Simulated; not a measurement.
**Zr₂ (quintet): trial inputs and their diagnosis**

3 inputs are run for Zr₂ (quintet) as typed; the log has to tell whether the result can be used and what must change.

The runs use an electronic-structure code, Gaussian basis; the settings change from run to run.

14 further runs of the same task are left out: 3 that didn't finish, 11 set aside as unsound or not needed. Runs told in other sessions of the task aren't counted.

### Step 1. What is computed

The geometry is a PBE0/def2-TZVP stationary point (not a proven minimum). No spin-orbit coupling is included. Elements past krypton take def2 core potentials.

2 atoms, charge 0, spin multiplicity 5.

Atoms are counted from 1 here; the program's logs count them from 0.

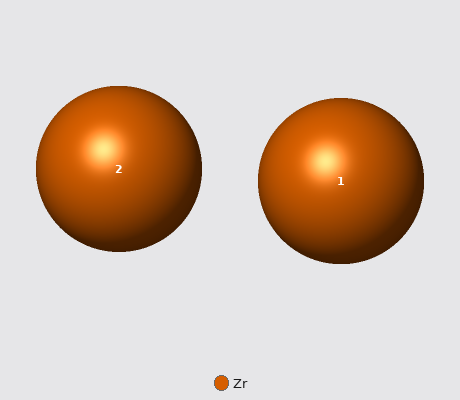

The structure; zirconium orange; atoms are numbered from 1 in the order of the file.

Geometry (Å):

```xyz
2

Zr    0.0000    0.0000    0.0000
Zr    0.0000    0.0000    2.3876
```

### Step 2. Attempt 1

The input, in.yaml:

```yaml
crystal:
  periodic: [false, false, false]
  atoms:
    - {symbol: Zr, position_ang: [0.000000, 0.000000, 0.000000]}
    - {symbol: Zr, position_ang: [0.000000, 0.000000, 2.387600]}
basis:
  gaussian: {orbitals: def2-SVP, fitting: {mean_field: def2-universal-jkfit}}
magnetization: {spin_polarized: false, initial_magnetization: 4}
correlation: {method: fic_mrcisd_q, electrons: outside_noble_gas, active_space: {window: {electrons: 6, orbitals: 6}, states: [{multiplicity: 5, weights: [1, 1]}], root: 5}}
scf: {omitted_lower_state_checks: [cluster_reference]}
```

Launch:

```sh
$ dft run in.yaml --threads 1 --pin off --events-out ev --progress --plain --max-ram 2393MiB
```

What it wrote:

```text
Error: the active space averages no state 5, counted from zero
```

Run time: 0.03 s. Hardware: 1 thread of Arm Neoverse V2, shared host.

What is wrong: The run was refused. The root asked for lies beyond the states averaged. Cure: average more states or name a lower root.

### Step 3. Attempt 2

The input, in.yaml:

```yaml
crystal:
  periodic: [false, false, false]
  atoms:
    - {symbol: Zr, position_ang: [0.000000, 0.000000, 0.000000]}
    - {symbol: Zr, position_ang: [0.000000, 0.000000, 2.387600]}
basis:
  gaussian: {orbitals: def2-SVP, point_charges: [{charge: 0.50, position_ang: [3.620, 0.612, 0.437]}]}
magnetization: {spin_polarized: false, initial_magnetization: 4}
correlation: {method: fic_mrcisd_q, electrons: outside_noble_gas, active_space: {window: {electrons: 6, orbitals: 6}, states: [{multiplicity: 5, weights: [1, 1]}], root: 5}}
```

The command is unchanged.

What it wrote:

```text
Error: the active space averages no state 5, counted from zero
```

It took 0.03 s on 1 thread of Arm Neoverse V2, shared host.

**Diagnosis.** The run was refused. The root asked for lies beyond the states averaged. To mend it, average more states or name a lower root.

### Step 4. Attempt 3

The input, in.yaml:

```yaml
crystal:
  periodic: [false, false, false]
  atoms:
    - {symbol: Zr, position_ang: [0.000000, 0.000000, 0.000000]}
    - {symbol: Zr, position_ang: [0.000000, 0.000000, 2.387600]}
basis:
  gaussian: {orbitals: def2-SVP}
magnetization: {spin_polarized: false, initial_magnetization: 4}
correlation: {active_space: {window: {electrons: 6, orbitals: 6}, states: [{multiplicity: 5, weights: [1, 1]}], root: 2}}
accuracy: high
```

Same command.

What it wrote:

```text
Error: the active space averages no state 2, counted from zero
```

Wall time 0.03 s (1 thread of Arm Neoverse V2, shared host).

Diagnosis: The run was refused. The root asked for lies beyond the states averaged. Cure: average more states or name a lower root.

### Step 5. How the runs ended

```
attempt                   level    ended                                               cause    time
      1  MRCISD+Q(6,6)/def2-SVP  refused  the root asked for lies beyond the states averaged  0.03 s
      2  MRCISD+Q(6,6)/def2-SVP  refused  the root asked for lies beyond the states averaged  0.03 s
      3    CASSCF(6,6)/def2-SVP  refused  the root asked for lies beyond the states averaged  0.03 s
```

3 refused.
